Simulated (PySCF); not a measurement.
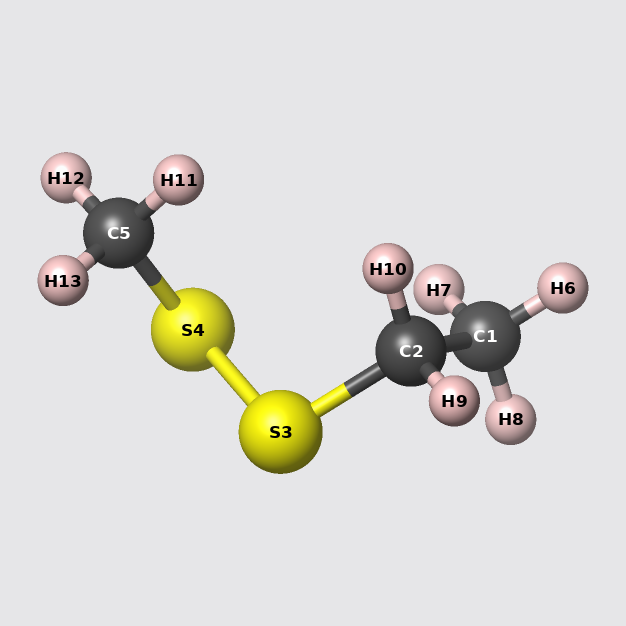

The atoms are numbered. Computed geometry: PBE0-D3(BJ)/def2-SVP optimisation. No frequency run is at hand to confirm it as a minimum.

Estimate the angles C2–C1–H6, C2–C1–H7, C2–C1–H8, C1–C2–S3, C1–C2–H9, C1–C2–H10, S3–C2–H9, S3–C2–H10, C2–S3–S4, S3–S4–C5, S4–C5–H11, S4–C5–H12, S4–C5–H13.

| angle | degrees |
| --- | --- |
| C2–C1–H6 | 110.6 |
| C2–C1–H7 | 110.3 |
| C2–C1–H8 | 111.1 |
| C1–C2–S3 | 114.2 |
| C1–C2–H9 | 111.8 |
| C1–C2–H10 | 111.8 |
| S3–C2–H9 | 103.1 |
| S3–C2–H10 | 108.6 |
| C2–S3–S4 | 102.8 |
| S3–S4–C5 | 102.2 |
| S4–C5–H11 | 111.5 |
| S4–C5–H12 | 106.3 |
| S4–C5–H13 | 110.7 |

Time and hardware: the PBE0-D3(BJ)/def2-SVP geometry optimisation behind this (13 atoms in its input) took 14 s (wall time) on one thread (processor not recorded).
